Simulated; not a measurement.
**C2H8FNOSi: molecular dynamics**

Purpose: to follow the molecule's vibrations and see whether its bonds hold. The start is relaxed first. Runs: 400 steps of 1 fs under a Nosé-Hoover thermostat at 300 K; 40 steps of 2.5 fs under a Nosé-Hoover thermostat at 300 K. SMILES of the start: CO[SiH](N)CF.

All numbers below are computed with an electronic-structure code (RHF/STO-3G).

## (1) The structure to begin with

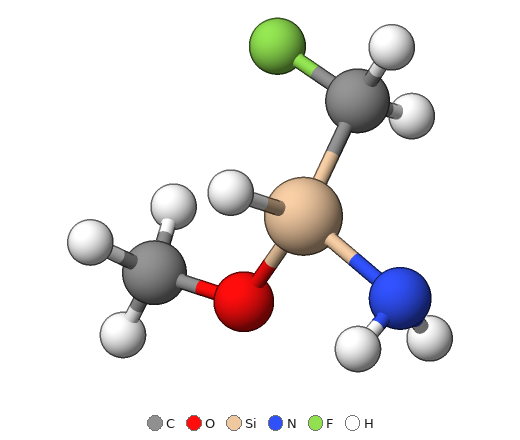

Start, viewed from a chosen angle; carbon grey, oxygen red, silicon light orange, nitrogen blue, fluorine green, hydrogen white.

Coordinates:

```xyz
14

C    -0.9124   -1.2333    1.3844
O     0.2835   -0.9380    0.7431
Si    0.4574    0.5143   -0.0618
N     2.2102    0.4536   -0.4871
C    -0.6399    0.7828   -1.5011
F    -1.9390    0.7789   -1.0591
H    -0.8640   -2.1491    1.8922
H    -1.7297   -1.2440    0.6289
H    -1.1921   -0.4056    2.1630
H     0.3969    1.6056    0.9675
H     2.6645    0.4723    0.4010
H     2.3294   -0.4786   -0.8433
H    -0.5808    0.0391   -2.2603
H    -0.4970    1.7728   -1.9388
```

## (2) Relaxing the start

The input, input.yaml:

```yaml
crystal:
  periodic: [false, false, false]
  atoms:
    - { symbol: C, position_ang: [-0.9124, -1.2333, 1.3844] }
    - { symbol: O, position_ang: [0.2835, -0.938, 0.7431] }
    - { symbol: Si, position_ang: [0.4574, 0.5143, -0.0618] }
    - { symbol: "N", position_ang: [2.2102, 0.4536, -0.4871] }
    - { symbol: C, position_ang: [-0.6399, 0.7828, -1.5011] }
    - { symbol: F, position_ang: [-1.939, 0.7789, -1.0591] }
    - { symbol: H, position_ang: [-0.864, -2.1491, 1.8922] }
    - { symbol: H, position_ang: [-1.7297, -1.244, 0.6289] }
    - { symbol: H, position_ang: [-1.1921, -0.4056, 2.163] }
    - { symbol: H, position_ang: [0.3969, 1.6056, 0.9675] }
    - { symbol: H, position_ang: [2.6645, 0.4723, 0.401] }
    - { symbol: H, position_ang: [2.3294, -0.4786, -0.8433] }
    - { symbol: H, position_ang: [-0.5808, 0.0391, -2.2603] }
    - { symbol: H, position_ang: [-0.497, 1.7728, -1.9388] }
basis:
  gaussian: { orbitals: STO-3G }
hamiltonian:
  xc: hf
relax:
  f_tol: 0.02
  max_steps: 40
scf:
  lower_state_search: "off"
output:
  orbitals: {}
```

On the command line:

```console
$ dft run input.yaml --threads 1 --pin off --max-ram 2048MiB --backend cpu --events-out ev --progress --plain --runs-dir out
```

The program printed, shortened:

```text
Warning: RAYON_NUM_THREADS=1 ignored (pool sized by the plan → 1); use --threads N
[...]
Functional definition: HF
[...]
621 factors; integrals over basis functions are off by at most 1.3e-5 eV
[...]
mean field -16073.90212953 eV, -590.7050079780 hartree, gradient 3.3e-6 eV, S^2 0.000000; 0 other end points of the search recorded, 0 dependent functions left out
[...]
reference -16073.90212953 eV, -590.7050079780 hartree; 29, 29 occupied and 13, 13 virtual orbitals, 621 factors
relax step   1: F+E_penalty+E_count = -16073.90212953 eV  Δ(F+E_penalty+E_count) = +0.000e0 eV  max|allowed force component| = 4.639e0 eV/Å  Δτ_max = 0.0000 Å  (17 SCF iters, accepted)
[...]
relax step   3: F+E_penalty+E_count = -16074.67205287 eV  Δ(F+E_penalty+E_count) = -7.312e-2 eV  max|allowed force component| = 5.673e-1 eV/Å  Δτ_max = 0.0705 Å  (18 SCF iters, accepted)
[...]
relax step   5: F+E_penalty+E_count = -16074.71051091 eV  Δ(F+E_penalty+E_count) = -1.014e-2 eV  max|allowed force component| = 3.314e-1 eV/Å  Δτ_max = 0.0765 Å  (18 SCF iters, accepted)
[...]
relax step   7: F+E_penalty+E_count = -16074.71481247 eV  Δ(F+E_penalty+E_count) = -3.746e-3 eV  max|allowed force component| = 6.500e-2 eV/Å  Δτ_max = 0.0522 Å  (18 SCF iters, accepted)
[...]
relax step   9: F+E_penalty+E_count = -16074.71521679 eV  Δ(F+E_penalty+E_count) = -2.222e-4 eV  max|allowed force component| = 8.897e-2 eV/Å  Δτ_max = 0.0139 Å  (19 SCF iters, accepted)
[...]
Total energy: -16074.71556362 eV, -590.7349011294 hartree
Atom 0 at    -1.013245    -1.187871     1.400620 Å, force    -0.007271    -0.007160     0.004506 eV/Å
Atom 1 at     0.255935    -1.025375     0.776335 Å, force     0.000361     0.004030    -0.000091 eV/Å
Atom 2 at     0.512328     0.478271     0.069730 Å, force    -0.004961    -0.004230    -0.010754 eV/Å
Atom 3 at     2.148110     0.547856    -0.489590 Å, force     0.001209    -0.007177    -0.012730 eV/Å
Atom 4 at    -0.616317     0.714580    -1.425794 Å, force     0.013214     0.007382     0.006860 eV/Å
Atom 5 at    -1.964832     0.821912    -1.089308 Å, force    -0.009674     0.001813    -0.003559 eV/Å
Atom 6 at    -1.060600    -2.188902     1.837348 Å, force     0.000552    -0.000281     0.000422 eV/Å
Atom 7 at    -1.850219    -1.094918     0.698496 Å, force     0.001386     0.001549    -0.001763 eV/Å
Atom 8 at    -1.184655    -0.467728     2.209778 Å, force     0.001753    -0.000761     0.000806 eV/Å
Atom 9 at     0.296763     1.509836     1.027614 Å, force    -0.000669     0.007951     0.007003 eV/Å
Atom 10 at     2.853892     0.554570     0.248558 Å, force     0.001112    -0.000820     0.002704 eV/Å
Atom 11 at     2.409966    -0.192882    -1.142759 Å, force     0.007468     0.007041     0.004423 eV/Å
Atom 12 at    -0.490615    -0.116841    -2.128278 Å, force    -0.003787    -0.006624    -0.001200 eV/Å
Atom 13 at    -0.309513     1.618293    -1.964151 Å, force    -0.000693    -0.002713     0.003373 eV/Å
Dipole moment:     0.124593    -0.043321     0.072653 e Å
Checks for a lower state left out: stability, starts, cluster_reference, orbital_swaps, neighbouring_geometries, increment
```

Wall time 14 s (1 thread of Intel Xeon 6975P-C (Granite Rapids), shared host); peak memory 0.18 GiB.

The steps of the relaxation:

```csv
step,energy from step 1 (eV),largest force component (eV/Å)
1,0.0000,4.6386
2,-0.6968,1.0555
3,-0.7699,0.5673
4,-0.7982,0.4725
5,-0.8084,0.3314
6,-0.8089,0.2371
7,-0.8127,0.0650
8,-0.8129,0.0612
9,-0.8131,0.0890
10,-0.8134,0.0132
```

Step 1 is the start.

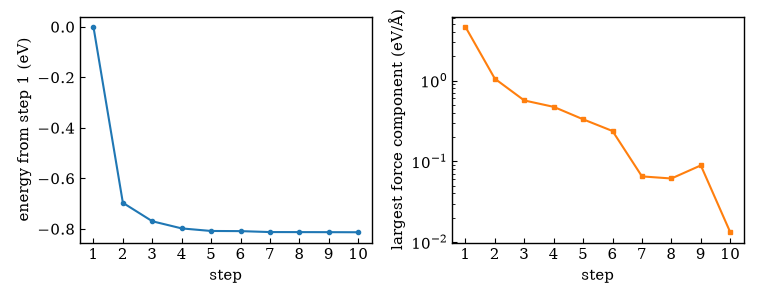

Energy and largest force along the relaxation.

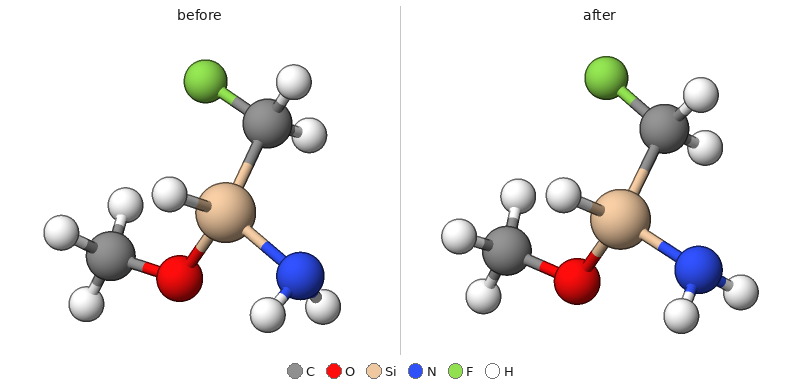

The structure before (left) and after (right), drawn at the same scale.

After: Bond lengths: C1–O2 1.424 Å, O2–Si3 1.681 Å, Si3–N4 1.730 Å, Si3–C5 1.888 Å, C5–F6 1.394 Å, C1–H7 1.093 Å, C1–H8 1.096 Å, C1–H9 1.097 Å, Si3–H10 1.424 Å, N4–H11 1.021 Å, N4–H12 1.022 Å, C5–H13 1.096 Å, C5–H14 1.096 Å. Angles (14 of 22 angles, heavy atoms first): C1–O2–Si3 115.0°, O2–Si3–N4 108.4°, O2–Si3–C5 110.7°, N4–Si3–C5 107.7°, Si3–C5–F6 113.4°, O2–C1–H7 108.6°, O2–C1–H8 113.0°, O2–C1–H9 112.8°, O2–Si3–H10 110.0°, N4–Si3–H10 109.4°, C5–Si3–H10 110.6°, Si3–N4–H11 114.8°, Si3–N4–H12 114.8°, Si3–C5–H13 110.1°.

## (3) Run 1

400 steps of 1 fs under a Nosé-Hoover thermostat at 300 K, from the relaxed start.

The input, input.yaml:

```yaml
crystal:
  periodic: [false, false, false]
  atoms:
    - { symbol: C, position_ang: [-1.013245, -1.187871, 1.40062] }
    - { symbol: O, position_ang: [0.255935, -1.025375, 0.776335] }
    - { symbol: Si, position_ang: [0.512328, 0.478271, 0.06973] }
    - { symbol: "N", position_ang: [2.14811, 0.547856, -0.48959] }
    - { symbol: C, position_ang: [-0.616317, 0.71458, -1.425794] }
    - { symbol: F, position_ang: [-1.964832, 0.821912, -1.089308] }
    - { symbol: H, position_ang: [-1.0606, -2.188902, 1.837348] }
    - { symbol: H, position_ang: [-1.850219, -1.094918, 0.698496] }
    - { symbol: H, position_ang: [-1.184655, -0.467728, 2.209778] }
    - { symbol: H, position_ang: [0.296763, 1.509836, 1.027614] }
    - { symbol: H, position_ang: [2.853892, 0.55457, 0.248558] }
    - { symbol: H, position_ang: [2.409966, -0.192882, -1.142759] }
    - { symbol: H, position_ang: [-0.490615, -0.116841, -2.128278] }
    - { symbol: H, position_ang: [-0.309513, 1.618293, -1.964151] }
basis:
  gaussian: { orbitals: STO-3G }
hamiltonian:
  xc: hf
md:
  timestep: 1.0
  n_steps: 400
  ensemble: nvt_nose_hoover
  temperature: 300.0
  initial_velocities: maxwell_boltzmann
  seed: 600950
scf:
  lower_state_search: "off"
```

On the command line:

```console
$ dft run input.yaml --threads 1 --pin off --max-ram 2048MiB --backend cpu --events-out ev --progress --plain --runs-dir out
```

The program printed, shortened:

```text
Warning: RAYON_NUM_THREADS=1 ignored (pool sized by the plan → 1); use --threads N
[...]
[... 1 set-up line as earlier in the session ...]
[...]
622 factors; integrals over basis functions are off by at most 1.2e-5 eV
[...]
mean field -16074.71561693 eV, -590.7349030888 hartree, gradient 1.1e-6 eV, S^2 0.000000; 0 other end points of the search recorded, 0 dependent functions left out
[...]
reference -16074.71561693 eV, -590.7349030888 hartree; 29, 29 occupied and 13, 13 virtual orbitals, 622 factors
md step     0: t =     0.00 fs  T =   300.0 K  F+E_penalty+E_count = -16074.71561693 eV  E_kin = 0.465336 eV  conserved = -16074.25028094 eV  (25 SCF iters)
[...]
md step    20: t =    20.00 fs  T =   171.5 K  F+E_penalty+E_count = -16074.50605233 eV  E_kin = 0.265981 eV  conserved = -16074.24410748 eV  (19 SCF iters)
[...]
md step    40: t =    40.00 fs  T =   142.7 K  F+E_penalty+E_count = -16074.44772628 eV  E_kin = 0.221297 eV  conserved = -16074.24363211 eV  (19 SCF iters)
[...]
md step    60: t =    60.00 fs  T =   138.5 K  F+E_penalty+E_count = -16074.41506757 eV  E_kin = 0.214863 eV  conserved = -16074.23917015 eV  (19 SCF iters)
[...]
md step    78: t =    78.00 fs  T =   101.4 K  F+E_penalty+E_count = -16074.33304019 eV  E_kin = 0.157228 eV  conserved = -16074.24264099 eV  (20 SCF iters)
md step    79: t =    79.00 fs  T =    99.4 K  F+E_penalty+E_count = -16074.32526909 eV  E_kin = 0.154147 eV  conserved = -16074.23910893 eV  (20 SCF iters)
```

## (4) The output, continued: dynamics from the start

Output, continued, shortened:

```text
md step    80: t =    80.00 fs  T =   125.7 K  F+E_penalty+E_count = -16074.36514782 eV  E_kin = 0.194963 eV  conserved = -16074.23948571 eV  (19 SCF iters)
[...]
md step   106: t =   106.00 fs  T =   175.5 K  F+E_penalty+E_count = -16074.39642379 eV  E_kin = 0.272159 eV  conserved = -16074.24373790 eV  (19 SCF iters)
[...]
md step   132: t =   132.00 fs  T =   172.2 K  F+E_penalty+E_count = -16074.34018693 eV  E_kin = 0.267161 eV  conserved = -16074.24121115 eV  (19 SCF iters)
[...]
md step   158: t =   158.00 fs  T =   212.4 K  F+E_penalty+E_count = -16074.35468080 eV  E_kin = 0.329469 eV  conserved = -16074.23396690 eV  (19 SCF iters)
[...]
md step   184: t =   184.00 fs  T =   257.4 K  F+E_penalty+E_count = -16074.39802655 eV  E_kin = 0.399327 eV  conserved = -16074.24248219 eV  (19 SCF iters)
md step   185: t =   185.00 fs  T =   207.3 K  F+E_penalty+E_count = -16074.31015240 eV  E_kin = 0.321520 eV  conserved = -16074.23366880 eV  (19 SCF iters)
```

## (5) The output, continued: dynamics from the start

Output, continued, shortened:

```text
md step   186: t =   186.00 fs  T =   203.7 K  F+E_penalty+E_count = -16074.30492070 eV  E_kin = 0.315910 eV  conserved = -16074.23516139 eV  (19 SCF iters)
[...]
md step   207: t =   207.00 fs  T =   257.9 K  F+E_penalty+E_count = -16074.37202913 eV  E_kin = 0.400111 eV  conserved = -16074.24487728 eV  (19 SCF iters)
[...]
md step   228: t =   228.00 fs  T =   273.1 K  F+E_penalty+E_count = -16074.36056919 eV  E_kin = 0.423553 eV  conserved = -16074.23849534 eV  (19 SCF iters)
[...]
md step   249: t =   249.00 fs  T =   225.1 K  F+E_penalty+E_count = -16074.25211580 eV  E_kin = 0.349234 eV  conserved = -16074.23979626 eV  (19 SCF iters)
[...]
md step   399: t =   399.00 fs  T =   350.6 K  F+E_penalty+E_count = -16074.17481822 eV  E_kin = 0.543784 eV  conserved = -16074.22921674 eV  (19 SCF iters)
[...]
Atom 6 at    -0.873240    -2.605671     1.349481 Å, force    -0.292163    -1.042596     0.046104 eV/Å
Atom 7 at    -1.255055    -1.088793     2.035462 Å, force    -0.477805     0.869729    -0.156933 eV/Å
Atom 8 at     0.063235    -1.937137     2.681392 Å, force     0.708832    -0.484775     0.595073 eV/Å
Atom 9 at    -0.108661     1.158473     1.391591 Å, force    -0.293863     0.132072     0.059887 eV/Å
Atom 10 at     2.358695     0.670500    -0.044221 Å, force     2.462664    -0.422411     0.497344 eV/Å
Atom 11 at     1.670101     0.773802    -1.565869 Å, force    -0.019102     0.082846     1.625104 eV/Å
Atom 12 at    -2.199562     0.241328    -0.686165 Å, force    -0.046239    -0.002621    -0.061324 eV/Å
Atom 13 at    -1.035480    -0.489392    -1.800436 Å, force    -0.006060    -0.148709     0.183593 eV/Å
Dipole moment:    -0.122682    -0.264102     0.205995 e Å
Checks for a lower state left out: stability, starts, cluster_reference, orbital_swaps, neighbouring_geometries, increment
```

Wall time 5.4 min (1 thread of Intel Xeon 6975P-C (Granite Rapids), shared host); peak memory 0.11 GiB.

[end of part 1 of 2]
